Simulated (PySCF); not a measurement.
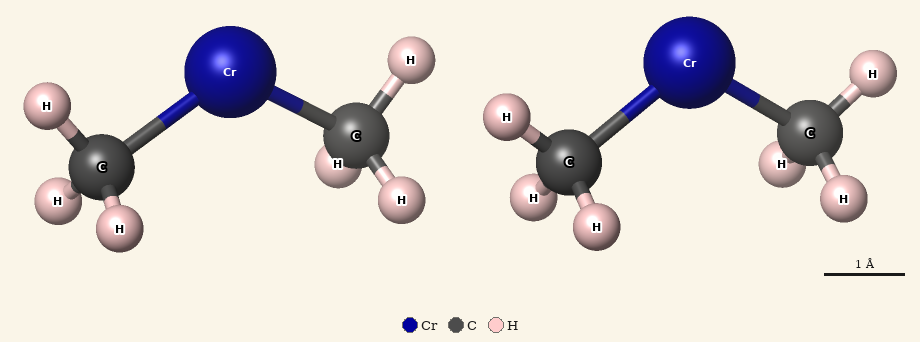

Two geometries of C2H6Cr (multiplicity 5), drawn at one scale. One is the start of a relaxation, the other its converged end. Style: ball-and-stick. Shown at a tilt.

Theory: PBE0-D3(BJ)/def2-SVP geometry optimisation, gas phase in PySCF. 

### Which one is relaxed?

The right one is the relaxed one. The start comes from GFN2-xTB. Its atoms were then displaced at random by about 0.03 Å. The energy falls by 19.6 kJ/mol in 6 geometry steps. The largest move after the best rigid fit is that of an H atom, 0.28 Å. By element the largest moves are H 0.28 Å, Cr 0.13 Å, C 0.11 Å. Near-neighbour distances that change, for instance: C–H 1.178 → 1.107 Å, C–Cr 2.093 → 2.030 Å, C–H 1.150 → 1.108 Å, C–H 1.066 → 1.103 Å. Among the angles between lasting bonds that change: Cr–C–H 98.9° → 109.1°, Cr–C–H 101.2° → 108.8°, Cr–C–H 118.1° → 110.7°. The run took 43 s on 1 thread of Intel(R) Xeon(R) Platinum 8488C, on a shared host.
